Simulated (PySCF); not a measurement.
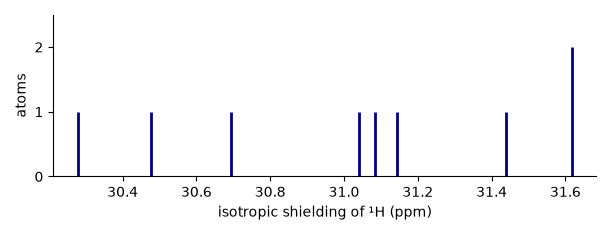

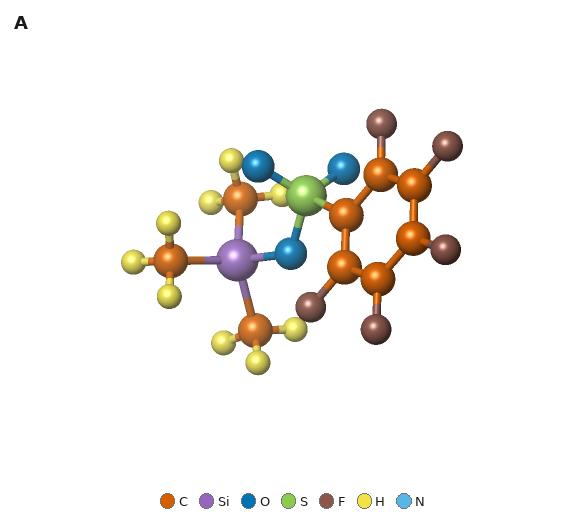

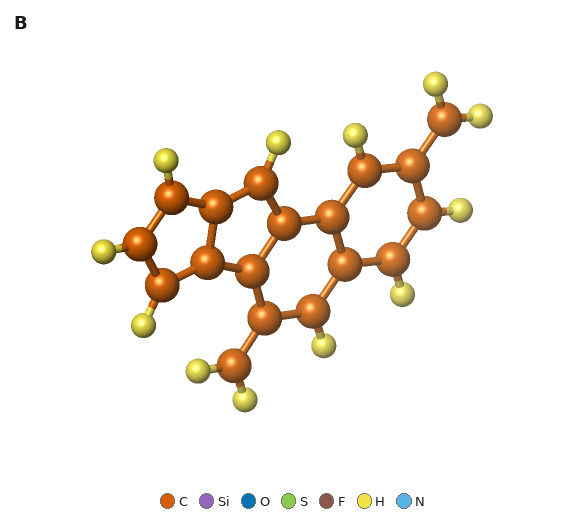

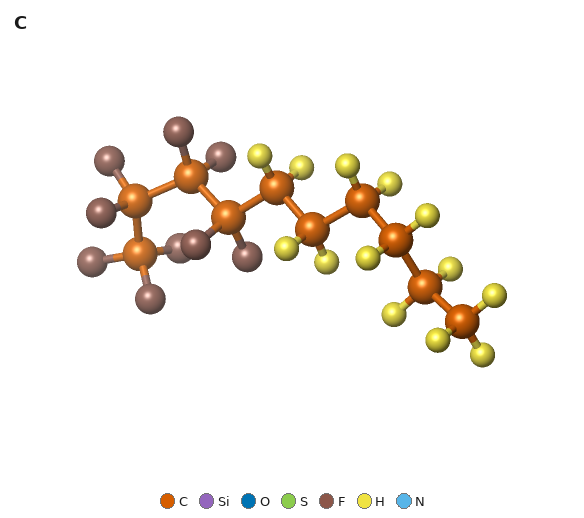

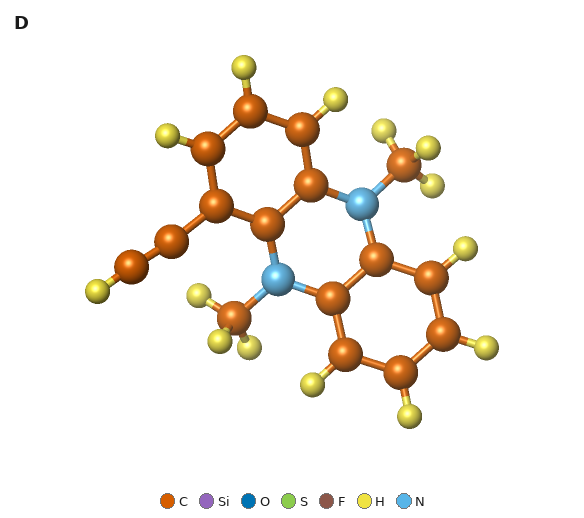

The sticks are computed shieldings of one of the molecules, for one fixed geometry (GFN2-xTB) with near-equal lines merged to their mean. Low shielding means a high chemical shift. Method: GIAO OPBE/pcSseg-1 NMR shielding, non-relativistic, gas phase (PySCF 2.14.0).

**Match the spectrum to a structure.**

A, `C[Si](C)(C)OS(=O)(=O)c1c(F)c(F)c(F)c(F)c1F`. Its 9 H atoms give lines at 30.28, 30.48, 30.69, 31.04, 31.09, 31.14, 31.44, 31.62 (2 atoms) ppm.

The geometry is semi-empirical. Around Si such bond lengths and angles can be off by a tenth of an ångström or more and by several degrees, and values that hang on the shape move with them.

Time and hardware: 4 timed runs behind this (OPBE/pcSseg-1 NMR shielding; inputs of 28 to 32 atoms) took 38 to 92 s of wall time each, on one thread of AMD EPYC 7R43 or Arm Neoverse N1. The hosts were shared, so the times are rough.
